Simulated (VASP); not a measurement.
## ZnO (P6_3mc): a series in uniaxial stress along [0001]

Wanted: the response of ZnO to uniaxial stress along [0001], as a table, with a fit that predicts a row left out.

Program: VASP 6.6.1. Level of theory: LDA; plane waves and PAW (Zn, O), in the first sound run; inputs show where later runs differ. Results are calculated unless marked as measured.

## (1) The structure

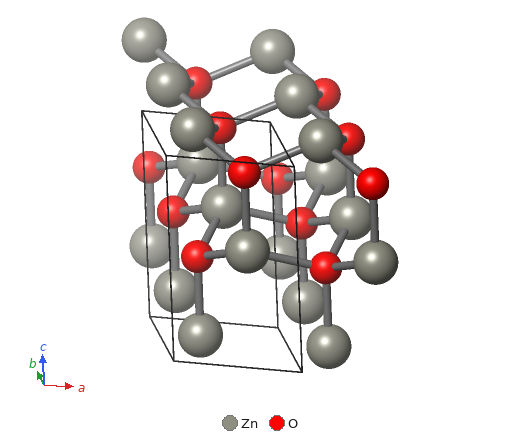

The starting structure, seen slightly off an axis (zinc grey, oxygen red). 2×3×1 cells are drawn. Some periodic images of atoms are drawn too.

Structure file:

```cif
data_structure
_symmetry_space_group_name_H-M 'P 1'
_symmetry_Int_Tables_number 1
_cell_length_a 3.2500
_cell_length_b 3.2500
_cell_length_c 5.2070
_cell_angle_alpha 90.000
_cell_angle_beta 90.000
_cell_angle_gamma 120.000
_cell_volume 47.63
loop_
_atom_site_label
_atom_site_type_symbol
_atom_site_fract_x
_atom_site_fract_y
_atom_site_fract_z
_atom_site_occupancy
Zn1 Zn 0.33333 0.66667 0.00000 1
Zn2 Zn 0.66667 0.33333 0.50000 1
O3 O 0.33333 0.66667 0.38200 1
O4 O 0.66667 0.33333 0.88200 1
```

## (2) Relax the crystal, LDA

The series starts from the cell that this level prefers, so that zero strain is near zero stress.

This step took 2 runs in a row; the last is shown.

Level: LDA; plane waves and PAW (Zn, O).

Input file INCAR:

```
SYSTEM = ZnO
PREC = Accurate
ENCUT = 600
EDIFF = 1E-07
NELM = 120
ISMEAR = 0
SIGMA = 0.02
LREAL = .FALSE.
ALGO = Normal
GGA = CA
NBANDS = 24
LASPH = .TRUE.
LORBIT = 11
LWAVE = .FALSE.
LCHARG = .FALSE.
KPAR = 8
IBRION = 2
NSW = 40
ISIF = 3
EDIFFG = -0.005
POTIM = 0.4
```

Input file POSCAR:

```
ZnO
1.0
    3.1937689546      0.0000000000      0.0000000000
   -1.5968844773      2.7658850482      0.0000000000
    0.0000000000      0.0000000000      5.1629500690
Zn O
2 2
Direct
    0.3333333333      0.6666666667      0.0017855570
    0.6666666667      0.3333333333      0.5017855570
    0.3333333333      0.6666666667      0.3802144430
    0.6666666667      0.3333333333      0.8802144430
```

Input file KPOINTS:

```
Automatic mesh
0
Gamma
11 11 6
0 0 0
```

The projector-augmented-wave data sets are Zn and O (LDA family, release 64).

Command:

```bash
> mpirun -np 8 vasp_std
```

Log:

```text
[banner, memory and clock lines left out]
running    8 mpi-ranks, on    1 nodes
[...]
|                                                                             |
|           W    W    AA    RRRRR   N    N  II  N    N   GGGG   !!!           |
|           W    W   A  A   R    R  NN   N  II  NN   N  G    G  !!!           |
|           W    W  A    A  R    R  N N  N  II  N N  N  G       !!!           |
|           W WW W  AAAAAA  RRRRR   N  N N  II  N  N N  G  GGG   !            |
|           WW  WW  A    A  R   R   N   NN  II  N   NN  G    G                |
|           W    W  A    A  R    R  N    N  II  N    N   GGGG   !!!           |
|                                                                             |
|     For optimal performance we recommend to set                             |
|       NCORE = 2 up to number-of-cores-per-socket                            |
|     NCORE specifies how many cores store one orbital (NPAR=cpu/NCORE).      |
|     This setting can greatly improve the performance of VASP for DFT.       |
[...]
|     Unfortunately you need to use the default for GW and RPA                |
|     calculations (for HF NCORE is supported but not extensively tested      |
|     yet).                                                                   |
|                                                                             |

 LDA part: xc-table for (Slater(with rela. corr.)+CA(PZ))
 , standard interpolation
 POSCAR, INCAR and KPOINTS ok, starting setup
[...]
entering main loop
       N       E                     dE             d eps       ncg     rms          rms(c)
DAV:   1     0.300389963703E+03    0.30039E+03   -0.20316E+04  3112   0.244E+03
DAV:   2     0.551037235656E+01   -0.29488E+03   -0.27867E+03  3296   0.458E+02
DAV:   3    -0.237501579135E+02   -0.29261E+02   -0.29021E+02  3568   0.148E+02
DAV:   4    -0.242331356591E+02   -0.48298E+00   -0.48271E+00  3496   0.198E+01
[...]
DAV:  14    -0.211634116033E+02    0.22513E-05   -0.38094E-06  4192   0.214E-02    0.316E-03
DAV:  15    -0.211634115627E+02    0.40553E-07   -0.11238E-06  3216   0.879E-03    0.885E-04
DAV:  16    -0.211634115591E+02    0.36653E-08   -0.87160E-09  1680   0.105E-03
   1 F= -.21163412E+02 E0= -.21163412E+02  d E =-.211634E+02
[...]
reached required accuracy - stopping structural energy minimisation
```

It took 6.8 s on 8 MPI ranks of Intel Xeon 6975P-C (Granite Rapids), shared host; peak memory 1.7 GiB; 49 s of CPU time.

Lines that name or quote the potential files are left out of all logs, and their timing lines are given in words.

Parts of OUTCAR (step 2):

```text
  Total        0.0133978      0.0133978      0.0193902      0.0000000      0.0000000      0.0000000
  in kB        0.4706623      0.4706623      0.6811731      0.0000000      0.0000000      0.0000000
  external PRESSURE =       0.5408326 kB  Pullay stress =       0.0000000 kB

 POSITION                                       TOTAL-FORCE (eV/Angst)
 -----------------------------------------------------------------------------------
     -0.00000      1.84392      0.00922         0.000000     -0.000000      0.000088
      1.59688      0.92196      2.59069        -0.000000      0.000000      0.000088
     -0.00000      1.84392      1.96303        -0.000000      0.000000     -0.000088
      1.59688      0.92196      4.54450         0.000000      0.000000     -0.000088
 -----------------------------------------------------------------------------------
    total drift:                               -0.000000     -0.000000     -0.001111

  FREE ENERGIE OF THE ION-ELECTRON SYSTEM (eV)
  ---------------------------------------------------
  free  energy   TOTEN  =       -21.1634115591 eV

  energy  without entropy=      -21.1634115591  energy(sigma->0) =      -21.16341156

 reached required accuracy - stopping structural energy minimisation

[... 3 further parts left out ...]
[key lines of the parts left out:]
E-fermi :   1.4355
```

Numbers from this step:

* energy(sigma→0) of the program: -21.1634 eV
* stress, compression positive: xx, yy, zz 0.05, 0.05, 0.07 GPa
* volume: 45.607 Å³
* ionic steps: 1

## (3) Strain across the axis, LDA

One member in full: the axis is strained by -1.5 %, and the two directions across it are strained alike until their mean stress is under 0.012 GPa or five steps are spent.

This step took 3 runs, each at a new trial strain with the atoms of the one before; the last is shown.

Level: LDA; plane waves and PAW (Zn, O).

Edit INCAR of step 2 so:

```diff
@@ -15,7 +15,7 @@
 LCHARG = .FALSE.
-KPAR = 8
-IBRION = 2
-NSW = 40
-ISIF = 3
-EDIFFG = -0.005
-POTIM = 0.4
+KPAR = 2
+IBRION = 1
+NSW = 25
+ISIF = 2
+EDIFFG = -0.004
+POTIM = 0.3
```

Input file POSCAR:

```
ZnO
1.0
    3.2109236700      0.0000000000      0.0000000000
   -1.6054618350      2.7807414670      0.0000000000
    0.0000000000      0.0000000000      5.0855058180
Zn O
2 2
Direct
    0.3333333333      0.6666666667      0.9988683767
    0.6666666667      0.3333333333      0.4988683767
    0.3333333333      0.6666666667      0.3831316233
    0.6666666667      0.3333333333      0.8831316233
```

KPOINTS is that of step 2.

Command:

```bash
> mpirun -np 2 vasp_std
```

Log:

```text
[banner, memory and clock lines left out]
running    2 mpi-ranks, on    1 nodes
[...]
LDA part: xc-table for (Slater(with rela. corr.)+CA(PZ))
 , standard interpolation
 POSCAR, INCAR and KPOINTS ok, starting setup
[...]
entering main loop
       N       E                     dE             d eps       ncg     rms          rms(c)
DAV:   1     0.296139311316E+03    0.29614E+03   -0.20266E+04  3136   0.244E+03
DAV:   2     0.464530692380E+01   -0.29149E+03   -0.27656E+03  3312   0.455E+02
DAV:   3    -0.237712066673E+02   -0.28417E+02   -0.28182E+02  3528   0.146E+02
DAV:   4    -0.242295232743E+02   -0.45832E+00   -0.45809E+00  3432   0.192E+01
[...]
DAV:  13    -0.211580538435E+02   -0.14855E-05   -0.45597E-06  4792   0.638E-02    0.121E-02
DAV:  14    -0.211580516477E+02    0.21957E-05   -0.38809E-06  4560   0.238E-02    0.288E-03
DAV:  15    -0.211580516266E+02    0.21095E-07   -0.77099E-07  3272   0.684E-03
   1 F= -.21158052E+02 E0= -.21158052E+02  d E =-.211581E+02
 BRION: g(F)=  0.761E-05 g(S)=  0.000E+00
[...]
N       E                     dE             d eps       ncg     rms          rms(c)
DAV:   1    -0.211580552316E+02   -0.35839E-05   -0.11637E-03  3072   0.251E-01    0.731E-03
DAV:   2    -0.211580576861E+02   -0.24545E-05   -0.26060E-05  3560   0.439E-02    0.463E-03
DAV:   3    -0.211580576244E+02    0.61680E-07   -0.10019E-07  2304   0.371E-03
   2 F= -.21158058E+02 E0= -.21158058E+02  d E =-.599775E-05
 BRION: g(F)=  0.271E-05 g(S)=  0.000E+00 retain N=  1 mean eig= 2.48
 eig:   2.479
[...]
N       E                     dE             d eps       ncg     rms          rms(c)
DAV:   1    -0.211580556249E+02    0.20611E-05   -0.25314E-03  3088   0.371E-01    0.109E-02
DAV:   2    -0.211580608137E+02   -0.51888E-05   -0.55122E-05  3520   0.640E-02    0.691E-03
DAV:   3    -0.211580606951E+02    0.11855E-06   -0.22336E-07  2992   0.516E-03    0.421E-03
DAV:   4    -0.211580606429E+02    0.52265E-07   -0.14286E-07  2248   0.497E-03
   3 F= -.21158061E+02 E0= -.21158061E+02  d E =-.301847E-05
 BRION: g(F)=  0.198E-08 g(S)=  0.000E+00 retain N=  1 mean eig= 2.41
 eig:   2.414
 reached required accuracy - stopping structural energy minimisation
```

The job ended after 29 s (2 MPI ranks; peak memory 0.39 GiB).

From OUTCAR (step 3):

```text
  Total       -0.0005912     -0.0005912      0.6257135      0.0000000      0.0000000      0.0000000
  in kB       -0.0208596     -0.0208596     22.0780823      0.0000000      0.0000000      0.0000000
  external PRESSURE =       7.3454544 kB  Pullay stress =       0.0000000 kB

 POSITION                                       TOTAL-FORCE (eV/Angst)
 -----------------------------------------------------------------------------------
     -0.00000      1.85383      5.08033        -0.000000      0.000000     -0.000131
      1.60546      0.92691      2.53758         0.000000     -0.000000     -0.000131
     -0.00000      1.85383      1.94784         0.000000      0.000000      0.000131
      1.60546      0.92691      4.49059        -0.000000     -0.000000      0.000131
 -----------------------------------------------------------------------------------
    total drift:                               -0.000000      0.000000     -0.001017

  FREE ENERGIE OF THE ION-ELECTRON SYSTEM (eV)
  ---------------------------------------------------
  free  energy   TOTEN  =       -21.1580606429 eV

  energy  without entropy=      -21.1580606429  energy(sigma->0) =      -21.15806064

[... 2 parts as in an earlier step ...]

[... 2 further parts left out ...]
[key lines of the parts left out:]
E-fermi :   1.4448
```

Read from the output:

| Item | Value |
| --- | --- |
| energy(sigma→0) of the program | -21.1581 eV |
| stress, compression positive | xx, yy, zz 0.00, 0.00, 2.21 GPa |
| ionic steps | 3 |

## (4) Band edges, TB-mBJ with spin-orbit coupling

Short lines in KPOINTS_OPT sample the zone centre along and across the axis, for masses, and the other valleys.

Level: TB-mBJ, spin-orbit coupling; plane waves and PAW (Zn, O).

Input file INCAR:

```
SYSTEM = ZnO
PREC = Accurate
ENCUT = 600
EDIFF = 1E-06
NELM = 150
ISMEAR = 0
SIGMA = 0.02
LREAL = .FALSE.
ALGO = Normal
METAGGA = MBJ
LASPH = .TRUE.
LNONCOLLINEAR = .TRUE.
MAGMOM = 0 0 0 0 0 0 0 0 0 0 0 0
NBANDS = 46
GGA_COMPAT = .FALSE.
LSORBIT = .TRUE.
LWAVE = .FALSE.
LCHARG = .FALSE.
KPAR = 2
```

Input file POSCAR:

```
ZnO
1.0
    3.2109236700      0.0000000000      0.0000000000
   -1.6054618350      2.7807414670      0.0000000000
    0.0000000000      0.0000000000      5.0855058180
Zn O
2 2
Direct
    0.3333333333      0.6666666667      0.9989828038
    0.6666666667      0.3333333333      0.4989828038
    0.3333333333      0.6666666667      0.3830171962
    0.6666666667      0.3333333333      0.8830171962
```

Input file KPOINTS:

```
Automatic mesh
0
Gamma
9 9 5
0 0 0
```

Input file KPOINTS_OPT:

```
Line mode
6
Line-mode
Reciprocal
  0.00000000   0.00000000   0.00000000
  0.00000000   0.00000000   0.04046917

  0.00000000   0.00000000   0.00000000
 -0.02555172   0.01277586   0.00000000

  0.50000000   0.00000000   0.00000000
  0.50000000   0.00000000   0.50000000

  0.33333333   0.33333333   0.00000000
  0.33333333   0.33333333   0.50000000
```

Command:

```bash
> mpirun -np 2 vasp_ncl
```

Log:

```text
[banner, memory and clock lines left out]
running    2 mpi-ranks, on    1 nodes
[...]
|                                                                             |
|               ----> ADVICE to this user running VASP <----                  |
|                                                                             |
|     You enforced a specific xc type in the INCAR file but a different       |
|     [... a line on the potential file left out ...]
|     I HOPE YOU KNOW WHAT YOU ARE DOING!                                     |
|                                                                             |

 LDA part: xc-table for (None), standard interpolation
 POSCAR, INCAR and KPOINTS ok, starting setup
[...]
entering main loop
       N       E                     dE             d eps       ncg     rms          rms(c)
DAV:   1     0.369032259453E+03    0.36903E+03   -0.18640E+04  5534   0.250E+03
DAV:   2     0.100832527501E+02   -0.35895E+03   -0.33875E+03  5568   0.566E+02
DAV:   3    -0.528429402282E+02   -0.62926E+02   -0.61518E+02  5954   0.218E+02
DAV:   4    -0.561680566597E+02   -0.33251E+01   -0.33008E+01  6442   0.512E+01
[...]
DAV:  54    -0.484845070489E+02   -0.18179E-05   -0.61510E-13  2886   0.159E-05    0.119E-05
DAV:  55    -0.484845088094E+02   -0.17605E-05   -0.35569E-12  2850   0.136E-05    0.791E-06
DAV:  56    -0.484845096526E+02   -0.84319E-06   -0.14617E-12  2886   0.686E-06
   1 F= -.48484510E+02 E0= -.48484510E+02  d E =-.347661E-40  mag=     0.0000     0.0000    -0.0000
 Start KPOINTS_OPT (optional k-point list driver)
k-point batch [1-24\24]
       N       E                     dE             ncg
DAV:   1     0.887900214943E+04   -0.10189E+05     2208
DAV:   2     0.149921416242E+02   -0.88640E+04     2304
DAV:   3    -0.127820022384E+04   -0.12932E+04     2392
DAV:   4    -0.133027502703E+04   -0.52075E+02     2502
DAV:   5    -0.133066670897E+04   -0.39168E+00     2438
DAV:   6    -0.133067080906E+04   -0.41001E-02     2466
DAV:   7    -0.133067087356E+04   -0.64501E-04     2480
DAV:   8    -0.133067087470E+04   -0.11391E-05     1800
DAV:   9    -0.133067087479E+04   -0.92417E-07     1536
```

Elapsed: 9.2 min, on 2 MPI ranks; peak memory 1.2 GiB.

(Continued in part 2 of 2.)

[Lines on the potential files, build, host, timing and source positions are cut from VASP's logs without a mark.]

[Logs are printed without paths, hosts, clocks, repeated set-up lines and the standing remarks that a program may print on its own settings, such as how far it seeks lower states.]

[Hosts, paths, dates, database ids (printed as entryN), source tags and the programs' standing remarks are cut or masked in the printed files.]

[In band tables of VASP the shares of atoms and orbitals are scaled to a sum of 1 inside the atoms' spheres.]
